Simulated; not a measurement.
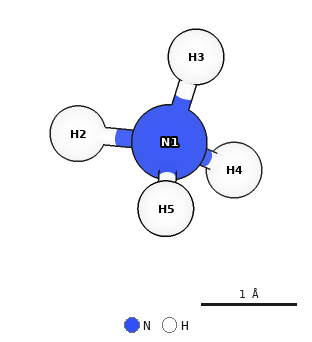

NH₄ (charge +1), before the relaxation. The picture is a ball-and-stick view, seen at a tilt.

Computed with RKS PBE0-D4/def2-TZVP.

The input:
```yaml
crystal:
  periodic: [false, false, false]
  atoms:
    - {symbol: N, position_ang: [-0.179148, 0.455792, -1.296103]}
    - {symbol: H, position_ang: [-0.190939, -0.045630, -0.355190]}
    - {symbol: H, position_ang: [0.533326, 1.186836, -1.285976]}
    - {symbol: H, position_ang: [-1.092802, 0.876170, -1.471590]}
    - {symbol: H, position_ang: [0.032636, -0.213014, -2.037817]}
basis:
  gaussian: {orbitals: def2-TZVP}
total_charge: 1
hamiltonian: {xc: pbe0, dispersion: d4}
relax: {f_tol: 0.005, max_steps: 200}
```

Launched with:
```bash
dft run in.yaml --threads 4 --pin off --events-out ev --progress --plain --max-ram 9574MiB
```

Predict the outcome.

Over 3 geometry steps the energy falls by 0.036 eV. The largest force component goes from 1.4 to 0.0018 eV/Å. H2 moves most after the best rigid fit: 0.035 Å. Largest moves by element: H 0.035 Å, N 0.008 Å. Some distances before and after: N1–H2 1.066 → 1.024 Å. The run took 0.9 s on 4 threads of Arm Neoverse V2, on a shared host.

Step by step:

| step | E − E(0), eV | largest force component, eV/Å |
| --- | --- | --- |
| 0 | 0.0000 | 1.3916 |
| 1 | -0.0331 | 0.4310 |
| 2 | -0.0358 | 0.0066 |
| 3 | -0.0358 | 0.0018 |

Final geometry:

```xyz
5

N    -0.1794    0.4520   -1.2893
H    -0.1905   -0.0291   -0.3860
H     0.5356    1.1844   -1.2770
H    -1.0961    0.8730   -1.4630
H     0.0335   -0.2201   -2.0313
```
